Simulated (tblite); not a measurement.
# Frequency calculation, with input and output: C₆H₁₂BNO

System: C₆H₁₂BNO, SMILES C=CCCO[BH2-][N+]#CC.
Method: GFN2-xTB harmonic vibrations, gas phase (tblite 0.8.0).

It belongs to a series of runs on one base structure; here: C-C bond made double.

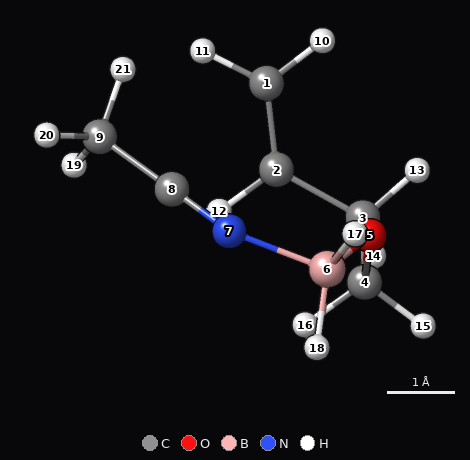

**Figure 1.** The input geometry (ball-and-stick view, seen at a tilt; atoms are numbered from 1 in the order of the input).

## Summary

| quantity | value |
| --- | --- |
| outcome | converged |
| total energy | −738.7335 eV |
| zero-point energy | 105.4930 kcal/mol |
| hardware | 1 CPU thread, shared host |
| wall time | 1.4 s |
| peak memory | 0.18 GiB |

## Input file
```
{"job": {"kind": "ir", "xc": "GFN2-xTB", "basis": "xTB"}, "charge": 0, "multiplicity": 1}
C     -1.598127    -1.553438     0.540731
C     -1.370249    -0.842801    -0.548124
C     -1.893040     0.533825    -0.788647
C     -0.751883     1.563818    -0.859713
O     -0.209800     1.771226     0.407837
B      1.185356     2.057303     0.551412
N      1.854519     0.624106     0.620437
C      1.903638    -0.519984     0.694465
C      1.993133    -1.941996     0.803836
H     -2.204644    -1.170815     1.344210
H     -1.203456    -2.548111     0.673937
H     -0.753541    -1.244569    -1.344977
H     -2.567986     0.825065     0.016423
H     -2.435902     0.556988    -1.737809
H     -1.157753     2.514685    -1.244328
H      0.008926     1.215331    -1.575097
H      1.417094     2.508648     1.622709
H      1.734791     2.582494    -0.368992
H      1.739072    -2.402094    -0.150948
H      3.006964    -2.226532     1.085455
H      1.293967    -2.286206     1.566115
```

The first line tells a small driver script what to run in tblite; the rest is the geometry in Å.

Run as:
```bash
OMP_NUM_THREADS=1 python <driver script> task.json out
```

## What the program printed
```
mode    cm-1     km/mol
  1      23.0      4.27
  2      32.8      0.36
  3      61.6      4.01
  4      66.7      2.27
  5      85.2      0.69
  6      98.8      5.15
  7     157.6      5.31
  8     247.1      2.57
  9     284.3      6.47
 10     333.2      2.81
 11     347.9      0.87
 12     384.2     17.63
 13     406.5      4.66
 14     440.5      7.33
 15     495.9     29.75
 16     650.2      2.35
 17     801.0     18.72
 18     859.1     39.21
 19     880.1      3.37
 20     892.3      7.87
 21     933.8     61.17
 22     958.1     42.30
 23     975.4      1.42
 24     990.7     18.01
 25     997.7      6.27
 26     998.3     14.82
 27    1023.6     13.54
 28    1049.9     18.97
 29    1053.4    254.56
 30    1103.8     70.37
 31    1149.3     34.20
 32    1178.2     74.34
 33    1209.4     11.23
 34    1240.1      6.29
 35    1287.7      1.51
 36    1316.9      3.24
 37    1348.1     20.46
 38    1360.8     31.91
 39    1404.4     16.52
 40    1407.5     17.18
 41    1417.3      7.03
 42    1457.8      1.45
 43    1486.4      3.04
 44    1718.5     15.75
 45    2372.0     48.53
 46    2415.1    200.39
 47    2498.4    180.99
 48    2812.7     92.52
 49    2853.5     88.67
 50    2950.2     55.53
 51    3005.5     10.39
 52    3008.6      0.52
 53    3011.1      1.87
 54    3013.7      0.32
 55    3026.5     74.19
 56    3088.8     35.18
 57    3121.7     44.27
```

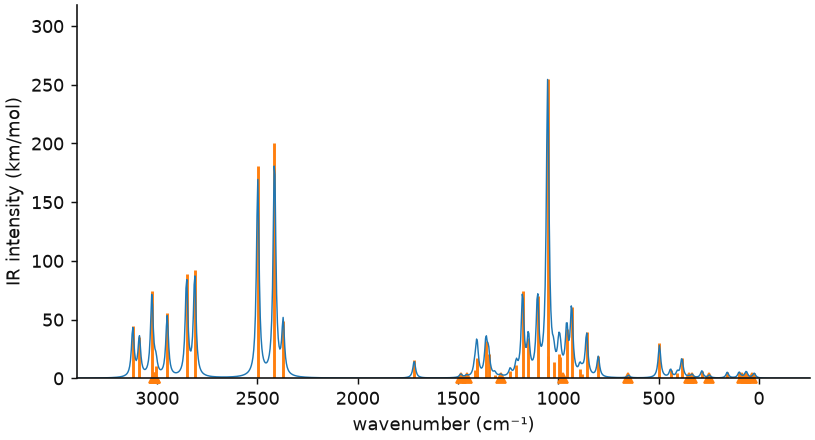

**Figure 2.** Harmonic infrared spectrum, unscaled: sticks (degenerate modes added up, dark ones marked on the axis) with a Lorentzian envelope of 16 cm⁻¹ full width, scaled to the tallest stick. 57 modes from 23 to 3122 cm⁻¹, none imaginary. The strongest line is at 1053 cm⁻¹ (255 km/mol).

Hardware: one thread of Arm Neoverse N1. The machine was shared with other jobs.
